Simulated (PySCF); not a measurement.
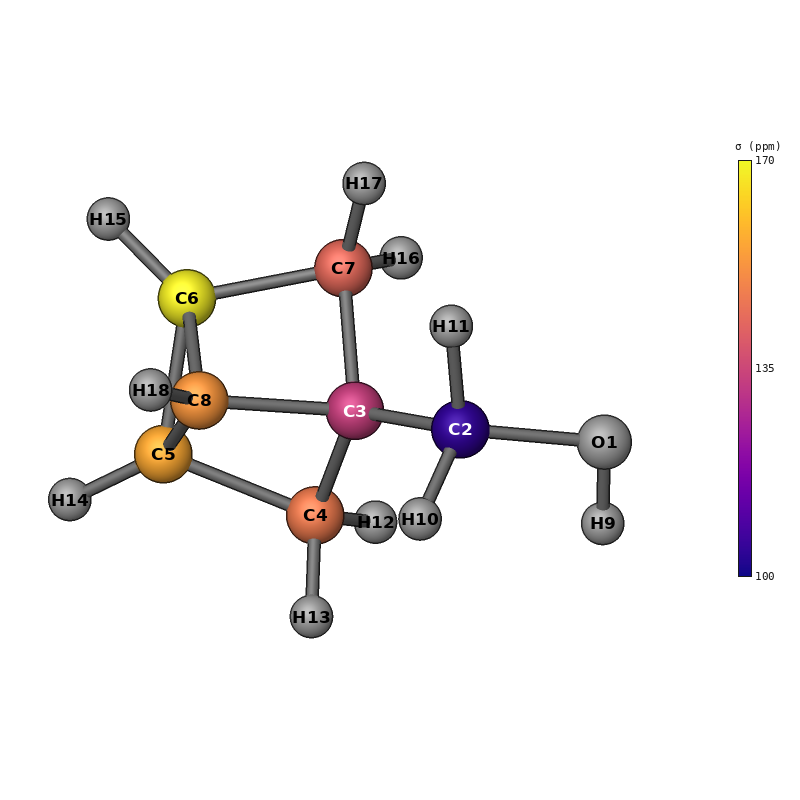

Atoms are coloured by their isotropic NMR shieldings (C only, the others grey). Geometry: a frame of a GFN2-xTB molecular-dynamics simulation, not a minimum. Method: GIAO PBE0/pcSseg-1 NMR shielding, non-relativistic, gas phase (PySCF 2.14.0).

Give the isotropic NMR shieldings of the C atoms atom by atom.

| atom | σ (ppm) |
| --- | --- |
| C2 | 104.4 |
| C3 | 133.4 |
| C4 | 147.5 |
| C5 | 156.5 |
| C6 | 168.3 |
| C7 | 143.7 |
| C8 | 152.8 |

Run time: the PBE0/pcSseg-1 NMR shielding run behind this (18 atoms in its input) took 77 s of wall time on one thread (processor not recorded).
